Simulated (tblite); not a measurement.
**Geometry relaxation, with input and output: CH12GeSi3**

System: CH12GeSi3.
Method: GFN2-xTB geometry optimisation, gas phase (tblite 0.8.0).

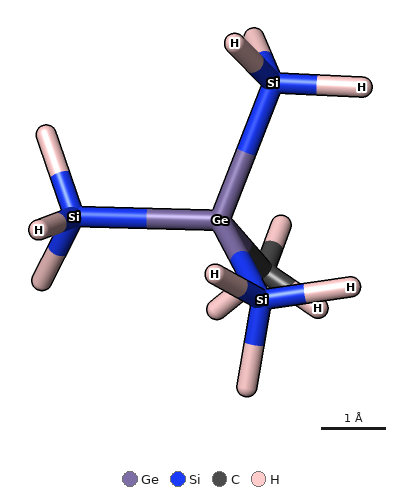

*The starting structure (stick view, seen at a tilt). Sticks mark near contacts.*

**Input**
```
{"job": {"kind": "relax", "xc": "GFN2-xTB", "basis": "xTB"}, "charge": 0, "multiplicity": 1}
Ge    -0.612630    -0.749616    -0.674397
Si     0.992533    -0.034522    -2.204324
Si     0.373780    -1.183741     1.343961
Si    -1.590445    -2.684969    -1.483959
C     -1.958704     0.598330    -0.463809
H      2.031960    -0.971274    -2.261077
H      1.483253     1.212900    -1.757692
H      0.384128     0.134992    -3.461641
H      1.584194    -0.423642     1.474646
H     -0.494404    -0.835107     2.431483
H      0.706343    -2.584167     1.440898
H     -1.942951    -2.502404    -2.858229
H     -0.679248    -3.779006    -1.381623
H     -2.756639    -2.959316    -0.738487
H     -2.774310     0.398854    -1.097056
H     -1.579128     1.523421    -0.700873
H     -2.270247     0.606406     0.530707
```

The first line tells a small driver script what to run in tblite; the rest is the geometry in Å.

Run as:
```bash
OMP_NUM_THREADS=1 python <driver script> task.json out
```

**What the program printed**
```
step      E/eV     max force
  0    -417.81211    2.367
  1    -418.05293    0.882
  2    -418.14644    0.509
  3    -418.17864    0.595
  4    -418.21893    0.417
  5    -418.24079    0.270
  6    -418.25684    0.228
  7    -418.26960    0.286
  8    -418.28475    0.379
  9    -418.30269    0.335
 10    -418.31735    0.304
 11    -418.32425    0.210
 12    -418.32707    0.117
 13    -418.32857    0.110
 14    -418.32939    0.069
 15    -418.32982    0.063
 16    -418.33015    0.059
 17    -418.33056    0.107
 18    -418.33118    0.153
 19    -418.33208    0.178
 20    -418.33323    0.161
 21    -418.33441    0.106
 22    -418.33532    0.065
 23    -418.33592    0.065
 24    -418.33646    0.067
 25    -418.33730    0.083
 26    -418.33874    0.097
 27    -418.34092    0.145
 28    -418.34339    0.170
 29    -418.34549    0.136
 30    -418.34712    0.114
 31    -418.34854    0.105
 32    -418.35018    0.094
 33    -418.35198    0.125
 34    -418.35395    0.120
 35    -418.35579    0.104
 36    -418.35711    0.068
 37    -418.35756    0.133
 38    -418.35826    0.046
 39    -418.35855    0.045
 40    -418.35905    0.046
 41    -418.35932    0.042
 42    -418.35958    0.050
 43    -418.35980    0.052
 44    -418.36011    0.047
 45    -418.36051    0.053
 46    -418.36090    0.047
 47    -418.36123    0.061
 48    -418.36164    0.069
 49    -418.36238    0.081
 50    -418.36371    0.137
 51    -418.36559    0.161
 52    -418.36746    0.113
 53    -418.36801    0.163
 54    -418.36818    0.098
 55    -418.36907    0.044
 56    -418.36938    0.056
 57    -418.37050    0.112
 58    -418.37120    0.062
 59    -418.37195    0.031
 60    -418.37214    0.022
 61    -418.37222    0.024
 62    -418.37230    0.024
 63    -418.37239    0.023
 64    -418.37251    0.025
 65    -418.37266    0.029
 66    -418.37283    0.028
 67    -418.37295    0.022
 68    -418.37300    0.016
 69    -418.37303    0.012
 70    -418.37305    0.009
 71    -418.37306    0.009
 72    -418.37307    0.009
 73    -418.37308    0.008
```

**Trajectory as extended XYZ (Å, eV, eV/Å), 13 of the 26 frames kept, from step=0 to step=73**
```
17
Properties=species:S:1:pos:R:3:forces:R:3 step=0 energy=-417.81211
Ge   -0.6126   -0.7496   -0.6744    0.9590  -0.9430  -0.6220
Si    0.9925   -0.0345   -2.2043   -0.9540  -0.0070   0.8180
Si    0.3738   -1.1837    1.3440    0.0740  -0.0720   0.1430
Si   -1.5904   -2.6850   -1.4840    0.3960   0.5160  -0.0820
C    -1.9587    0.5983   -0.4638   -0.0290  -0.9870  -0.1710
H     2.0320   -0.9713   -2.2611    1.1120  -0.8990  -0.1600
H     1.4833    1.2129   -1.7577    0.5360   1.0430   0.2310
H     0.3841    0.1350   -3.4616   -0.4010   0.1730  -1.2370
H     1.5842   -0.4236    1.4746    0.5370   0.2790   0.1650
H    -0.4944   -0.8351    2.4315   -0.3180   0.1050   0.5450
H     0.7063   -2.5842    1.4409    0.1200  -0.3960   0.1080
H    -1.9430   -2.5024   -2.8582   -0.2310  -0.0290  -0.7010
H    -0.6792   -3.7790   -1.3816    0.4130  -0.6190   0.0260
H    -2.7566   -2.9593   -0.7385   -1.0220  -0.3820   0.5430
H    -2.7743    0.3989   -1.0971   -1.1520  -0.1200  -0.6810
H    -1.5791    1.5234   -0.7009    0.7360   2.1970  -0.4840
H    -2.2702    0.6064    0.5307   -0.7780   0.1440   1.5580
17
Properties=species:S:1:pos:R:3:forces:R:3 step=6 energy=-418.25684
Ge   -0.5727   -0.7994   -0.6843   -0.0610   0.1130  -0.0560
Si    1.0100   -0.0053   -2.2269   -0.0860  -0.0080   0.0750
Si    0.4064   -1.1907    1.4079   -0.0310   0.0190  -0.0620
Si   -1.6225   -2.7267   -1.5063    0.0350   0.0890   0.0270
C    -1.9794    0.6189   -0.4614    0.1160  -0.1360  -0.0100
H     2.0945   -0.9983   -2.2891   -0.0220   0.1940  -0.1180
H     1.5361    1.2868   -1.7616    0.0610  -0.0850  -0.1780
H     0.3841    0.1512   -3.5477    0.2000   0.0430   0.0390
H     1.6404   -0.4038    1.5120   -0.0220  -0.0860   0.1620
H    -0.5140   -0.8314    2.4923    0.1400  -0.0580   0.0520
H     0.7266   -2.6229    1.4737    0.0470   0.1040   0.1650
H    -1.9720   -2.5248   -2.9190   -0.0570  -0.1630   0.0800
H    -0.6658   -3.8362   -1.3883   -0.1860  -0.0290  -0.0700
H    -2.8268   -3.0056   -0.7184   -0.0020  -0.1400  -0.1280
H    -2.8322    0.4203   -1.1064    0.0140   0.0930   0.0050
H    -1.5822    1.6026   -0.7053   -0.0970  -0.0350   0.0570
H    -2.3329    0.6324    0.5671   -0.0500   0.0850  -0.0390
17
Properties=species:S:1:pos:R:3:forces:R:3 step=12 energy=-418.32707
Ge   -0.5770   -0.7929   -0.6869   -0.0840   0.0450   0.0690
Si    1.0080    0.0138   -2.2328    0.0740   0.0230  -0.0780
Si    0.4148   -1.1844    1.4235    0.0120  -0.0080   0.0400
Si   -1.6434   -2.7324   -1.5082   -0.0340  -0.0590  -0.0180
C    -1.9894    0.6246   -0.4563   -0.0430   0.0700   0.0010
H     2.1181   -0.9371   -2.3484    0.0010   0.0060   0.0080
H     1.5884    1.2986   -1.8312   -0.0180   0.0110  -0.0080
H     0.4593    0.1790   -3.5809   -0.0160   0.0300  -0.0040
H     1.6592   -0.4270    1.5962   -0.0300   0.0000   0.0160
H    -0.4700   -0.8508    2.5438    0.0150   0.0120  -0.0110
H     0.7564   -2.6048    1.5560    0.0030   0.0180   0.0130
H    -2.0121   -2.5993   -2.9219   -0.0230   0.0030   0.0220
H    -0.7311   -3.8775   -1.4180   -0.0230   0.0070   0.0050
H    -2.8573   -3.0815   -0.7632    0.0110   0.0090  -0.0240
H    -2.8432    0.4574   -1.1091    0.0260  -0.0640  -0.0550
H    -1.6100    1.6181   -0.6854    0.0910  -0.0100  -0.0040
H    -2.3732    0.6635    0.5612    0.0380  -0.0920   0.0270
17
Properties=species:S:1:pos:R:3:forces:R:3 step=18 energy=-418.33118
Ge   -0.5831   -0.7869   -0.6849    0.1030  -0.1130  -0.0070
Si    1.0123    0.0182   -2.2412   -0.0110  -0.0020   0.0010
Si    0.4148   -1.1842    1.4302   -0.0090   0.0120  -0.0120
Si   -1.6491   -2.7368   -1.5091   -0.0100   0.0090   0.0120
C    -1.9889    0.6263   -0.4573   -0.0060   0.0090  -0.0010
H     2.1237   -0.9320   -2.3524   -0.0110   0.0110   0.0000
H     1.5881    1.3053   -1.8403   -0.0110   0.0100   0.0000
H     0.4602    0.1919   -3.5874   -0.0090   0.0110   0.0020
H     1.6562   -0.4250    1.6092   -0.0130   0.0100   0.0030
H    -0.4664   -0.8468    2.5513   -0.0080   0.0080  -0.0020
H     0.7610   -2.6025    1.5676   -0.0050   0.0100   0.0030
H    -2.0248   -2.6039   -2.9203   -0.0110   0.0090   0.0040
H    -0.7405   -3.8837   -1.4184   -0.0100   0.0070   0.0040
H    -2.8650   -3.0879   -0.7700    0.0000   0.0110  -0.0010
H    -2.8340    0.4529   -1.1195    0.0090   0.0100  -0.0240
H    -1.5959    1.6157   -0.6798    0.0090   0.0050   0.0200
H    -2.3710    0.6465    0.5609   -0.0070  -0.0180  -0.0010
17
Properties=species:S:1:pos:R:3:forces:R:3 step=24 energy=-418.33646
Ge   -0.5552   -0.8141   -0.6917   -0.0490   0.0450  -0.0010
Si    1.0134    0.0270   -2.2555   -0.0350  -0.0050   0.0420
Si    0.4105   -1.1790    1.4415    0.0130   0.0060  -0.0110
Si   -1.6632   -2.7413   -1.5076    0.0080   0.0130   0.0060
C    -1.9624    0.6041   -0.4646    0.0050  -0.0160   0.0040
H     2.1274   -0.9182   -2.3586    0.0280   0.0130  -0.0520
H     1.5703    1.3206   -1.8523    0.0100   0.0140   0.0260
H     0.4478    0.2227   -3.5925   -0.0030  -0.0320  -0.0110
H     1.6412   -0.4080    1.6293    0.0280   0.0200  -0.0060
H    -0.4719   -0.8297    2.5580   -0.0330  -0.0080  -0.0220
H     0.7643   -2.5934    1.5879    0.0010  -0.0090   0.0250
H    -2.0550   -2.5978   -2.9124    0.0140   0.0040  -0.0220
H    -0.7611   -3.8910   -1.4144   -0.0070  -0.0380  -0.0190
H    -2.8833   -3.0849   -0.7751   -0.0110   0.0150   0.0430
H    -2.7947    0.4539   -1.1494    0.0290   0.0040  -0.0140
H    -1.5640    1.5996   -0.6497    0.0180  -0.0170   0.0220
H    -2.3666    0.5966    0.5455   -0.0160  -0.0100  -0.0090
17
Properties=species:S:1:pos:R:3:forces:R:3 step=30 energy=-418.34712
Ge   -0.5210   -0.8645   -0.6936    0.0480   0.0200  -0.0310
Si    1.0020    0.0471   -2.2606    0.0830  -0.0060  -0.0780
Si    0.4219   -1.1595    1.4588   -0.0110  -0.0310   0.0180
Si   -1.6952   -2.7558   -1.5026    0.0220  -0.0240  -0.0040
C    -1.9103    0.5538   -0.4724   -0.0110   0.0350   0.0130
H     2.1472   -0.8512   -2.4382    0.0120   0.0150   0.0120
H     1.5353    1.3527   -1.8458   -0.0440  -0.0650   0.0130
H     0.4237    0.2407   -3.5953   -0.0350  -0.0010   0.0430
H     1.6325   -0.3545    1.6601   -0.0360  -0.0370  -0.0050
H    -0.5199   -0.8081    2.5276    0.0140   0.0200  -0.0240
H     0.7692   -2.5690    1.6623    0.0470   0.0140   0.0150
H    -2.0934   -2.5804   -2.9056    0.0070  -0.0110   0.0510
H    -0.8299   -3.9376   -1.4332   -0.0440  -0.0110  -0.0150
H    -2.9144   -3.0496   -0.7390    0.0520   0.0210  -0.0230
H    -2.6816    0.4709   -1.2343   -0.0310   0.0290   0.0090
H    -1.4798    1.5491   -0.5510    0.0080   0.0320   0.0180
H    -2.3888    0.4830    0.5012   -0.0820  -0.0010  -0.0120
17
Properties=species:S:1:pos:R:3:forces:R:3 step=36 energy=-418.35711
Ge   -0.4887   -0.8842   -0.7032   -0.0010  -0.0320   0.0100
Si    1.0156    0.0474   -2.2826   -0.0440  -0.0400   0.0330
Si    0.4239   -1.1600    1.4666   -0.0230   0.0080  -0.0440
Si   -1.6953   -2.7640   -1.4954    0.0140   0.0250   0.0160
C    -1.8851    0.5329   -0.4734   -0.0330   0.0360  -0.0160
H     2.1864   -0.8045   -2.4984    0.0150  -0.0120   0.0120
H     1.4984    1.3532   -1.8254    0.0140   0.0170  -0.0120
H     0.3842    0.2458   -3.5889   -0.0120   0.0160  -0.0150
H     1.6159   -0.3362    1.6765    0.0200   0.0130   0.0060
H    -0.5520   -0.7855    2.4917   -0.0100   0.0110   0.0330
H     0.8003   -2.5501    1.7248    0.0230  -0.0360  -0.0010
H    -2.1125   -2.5742   -2.8861   -0.0190   0.0120  -0.0400
H    -0.8960   -3.9886   -1.4578    0.0310  -0.0270   0.0160
H    -2.9100   -3.0123   -0.7151   -0.0030   0.0040   0.0140
H    -2.6111    0.5096   -1.2833    0.0260   0.0310  -0.0500
H    -1.4333    1.5238   -0.4653   -0.0470  -0.0120   0.0360
H    -2.4433    0.4143    0.4539    0.0490  -0.0130   0.0020
17
Properties=species:S:1:pos:R:3:forces:R:3 step=45 energy=-418.36051
Ge   -0.4797   -0.9008   -0.7053    0.0310  -0.0130   0.0050
Si    1.0109    0.0423   -2.2861    0.0000   0.0100  -0.0050
Si    0.4242   -1.1593    1.4733   -0.0160   0.0190  -0.0470
Si   -1.6998   -2.7726   -1.4978    0.0010   0.0370   0.0230
C    -1.8696    0.5236   -0.4832   -0.0220   0.0190   0.0140
H     2.1990   -0.7812   -2.5208   -0.0110  -0.0260   0.0090
H     1.4839    1.3524   -1.8295    0.0080   0.0150   0.0020
H     0.3638    0.2549   -3.5841    0.0000  -0.0100  -0.0020
H     1.6071   -0.3223    1.6860    0.0160   0.0160  -0.0040
H    -0.5628   -0.7750    2.4851   -0.0050  -0.0070   0.0290
H     0.8199   -2.5408    1.7525   -0.0010  -0.0230  -0.0100
H    -2.1311   -2.5678   -2.8840   -0.0020  -0.0120  -0.0030
H    -0.9213   -4.0126   -1.4595    0.0140   0.0100   0.0000
H    -2.9072   -2.9925   -0.6970   -0.0080  -0.0120  -0.0030
H    -2.5552    0.5491   -1.3278    0.0090   0.0030  -0.0080
H    -1.4230    1.5126   -0.3980    0.0170  -0.0190   0.0130
H    -2.4616    0.3571    0.4147   -0.0310  -0.0080  -0.0140
17
Properties=species:S:1:pos:R:3:forces:R:3 step=51 energy=-418.36559
Ge   -0.4867   -0.8836   -0.7030   -0.0710   0.0710  -0.0300
Si    1.0098    0.0411   -2.2830    0.0030  -0.0360   0.0290
Si    0.4221   -1.1549    1.4625    0.0580  -0.0440   0.1440
Si   -1.6952   -2.7565   -1.4938    0.0040  -0.0610  -0.0130
C    -1.8849    0.5388   -0.4870   -0.0070  -0.0300  -0.0120
H     2.1738   -0.8229   -2.4925    0.0050   0.0080  -0.0170
H     1.5044    1.3485   -1.8454    0.0150   0.0170  -0.0060
H     0.3542    0.2340   -3.5774    0.0110   0.0090  -0.0400
H     1.6115   -0.3162    1.6637   -0.0490  -0.0260  -0.0080
H    -0.5376   -0.8001    2.5185    0.0440  -0.0100  -0.0730
H     0.8303   -2.5443    1.7177   -0.0220   0.0760  -0.0350
H    -2.1311   -2.5845   -2.8853    0.0060   0.0050   0.0460
H    -0.8930   -3.9831   -1.4434   -0.0020   0.0230  -0.0060
H    -2.8925   -2.9986   -0.6839   -0.0150   0.0020  -0.0140
H    -2.5190    0.6165   -1.3703    0.0550   0.0000   0.0370
H    -1.4363    1.5176   -0.3189   -0.0400  -0.0580   0.0280
H    -2.5323    0.3152    0.3602    0.0050   0.0550  -0.0280
17
Properties=species:S:1:pos:R:3:forces:R:3 step=57 energy=-418.37050
Ge   -0.4921   -0.8760   -0.6995   -0.0300   0.0000   0.0230
Si    1.0077    0.0371   -2.2830    0.0130  -0.0040  -0.0140
Si    0.4287   -1.1530    1.4683    0.0010  -0.0060   0.0050
Si   -1.6956   -2.7573   -1.4866    0.0000  -0.0230   0.0060
C    -1.8915    0.5412   -0.4899   -0.0420   0.0330   0.0130
H     2.1668   -0.8335   -2.4989   -0.0090   0.0110  -0.0040
H     1.5165    1.3469   -1.8635   -0.0020  -0.0120  -0.0050
H     0.3475    0.2238   -3.5785    0.0210   0.0070  -0.0100
H     1.6087   -0.3039    1.6579   -0.0010   0.0040   0.0080
H    -0.5237   -0.8130    2.5302    0.0020   0.0060  -0.0260
H     0.8502   -2.5366    1.7072    0.0000   0.0060  -0.0180
H    -2.1424   -2.5962   -2.8748    0.0050   0.0140   0.0260
H    -0.8880   -3.9794   -1.4390    0.0030   0.0100   0.0040
H    -2.8892   -2.9958   -0.6693   -0.0050  -0.0080  -0.0140
H    -2.4450    0.6951   -1.4180    0.0550  -0.0090   0.0980
H    -1.4498    1.4976   -0.2075   -0.0450  -0.0670  -0.0170
H    -2.6113    0.2700    0.2837    0.0350   0.0390  -0.0730
17
Properties=species:S:1:pos:R:3:forces:R:3 step=63 energy=-418.37239
Ge   -0.5021   -0.8697   -0.6929    0.0070   0.0080  -0.0070
Si    1.0047    0.0310   -2.2830   -0.0090  -0.0040  -0.0020
Si    0.4323   -1.1525    1.4658    0.0100   0.0040   0.0020
Si   -1.6928   -2.7589   -1.4774   -0.0090   0.0030   0.0030
C    -1.9010    0.5471   -0.4864    0.0110   0.0010   0.0010
H     2.1580   -0.8468   -2.4956    0.0000  -0.0060   0.0010
H     1.5267    1.3390   -1.8765   -0.0040  -0.0010   0.0110
H     0.3536    0.2177   -3.5829    0.0050   0.0020  -0.0100
H     1.6092   -0.2978    1.6529   -0.0020  -0.0040   0.0080
H    -0.5141   -0.8202    2.5345   -0.0020  -0.0040  -0.0130
H     0.8620   -2.5369    1.6841   -0.0010   0.0100  -0.0030
H    -2.1440   -2.5978   -2.8628    0.0070   0.0100  -0.0030
H    -0.8714   -3.9711   -1.4315   -0.0050  -0.0010   0.0080
H    -2.8894   -3.0013   -0.6665   -0.0020  -0.0230   0.0030
H    -2.4012    0.7427   -1.4325   -0.0100   0.0070  -0.0060
H    -1.4696    1.4854   -0.1445    0.0090   0.0120   0.0030
H    -2.6633    0.2571    0.2337   -0.0040  -0.0150   0.0030
17
Properties=species:S:1:pos:R:3:forces:R:3 step=69 energy=-418.37303
Ge   -0.5014   -0.8689   -0.6946   -0.0030  -0.0010  -0.0040
Si    1.0024    0.0294   -2.2882    0.0000  -0.0010   0.0010
Si    0.4364   -1.1489    1.4633   -0.0030   0.0010  -0.0060
Si   -1.6971   -2.7591   -1.4723    0.0030   0.0000   0.0030
C    -1.8994    0.5482   -0.4856    0.0020   0.0050  -0.0050
H     2.1560   -0.8492   -2.4969   -0.0010  -0.0030  -0.0010
H     1.5230    1.3353   -1.8719   -0.0030  -0.0030   0.0000
H     0.3588    0.2201   -3.5917    0.0040   0.0010   0.0030
H     1.6112   -0.2947    1.6609   -0.0010   0.0020   0.0010
H    -0.5182   -0.8209    2.5255   -0.0040   0.0000   0.0000
H     0.8653   -2.5331    1.6806    0.0030   0.0000   0.0000
H    -2.1406   -2.5891   -2.8595   -0.0010  -0.0020   0.0040
H    -0.8754   -3.9710   -1.4254    0.0050  -0.0020  -0.0030
H    -2.8929   -3.0177   -0.6649   -0.0010   0.0020  -0.0020
H    -2.3914    0.7559   -1.4336   -0.0070  -0.0010  -0.0050
H    -1.4705    1.4830   -0.1303    0.0010  -0.0030   0.0120
H    -2.6688    0.2480    0.2232    0.0070   0.0040   0.0040
17
Properties=species:S:1:pos:R:3:forces:R:3 step=73 energy=-418.37308
Ge   -0.5028   -0.8675   -0.6953   -0.0020  -0.0010  -0.0010
Si    1.0022    0.0281   -2.2880    0.0020  -0.0010  -0.0010
Si    0.4360   -1.1487    1.4614    0.0000   0.0010   0.0030
Si   -1.6960   -2.7589   -1.4714   -0.0010  -0.0050  -0.0010
C    -1.9002    0.5501   -0.4861    0.0000  -0.0050   0.0040
H     2.1548   -0.8520   -2.4953    0.0000  -0.0030  -0.0010
H     1.5227    1.3334   -1.8711    0.0010   0.0010   0.0010
H     0.3600    0.2194   -3.5917    0.0020   0.0010  -0.0020
H     1.6111   -0.2950    1.6603   -0.0020   0.0030   0.0000
H    -0.5183   -0.8219    2.5244   -0.0030  -0.0010  -0.0020
H     0.8661   -2.5328    1.6779    0.0010   0.0010  -0.0020
H    -2.1393   -2.5887   -2.8584   -0.0020  -0.0030   0.0010
H    -0.8730   -3.9700   -1.4249    0.0040   0.0000  -0.0020
H    -2.8922   -3.0189   -0.6651   -0.0010   0.0020   0.0000
H    -2.3935    0.7576   -1.4337    0.0000   0.0070   0.0000
H    -1.4716    1.4837   -0.1277    0.0040   0.0040  -0.0030
H    -2.6686    0.2492    0.2232   -0.0030  -0.0020   0.0070
```

**Results in brief**

```json
{"quantity": "outcome", "value": "converged"}
{"quantity": "total energy", "value": "−418.3731 eV"}
{"quantity": "hardware", "value": "1 CPU thread, shared host"}
{"quantity": "wall time", "value": "1.6 s"}
{"quantity": "peak memory", "value": "0.18 GiB"}
```

Hardware: one thread of Arm Neoverse V2. The machine was shared with other jobs.
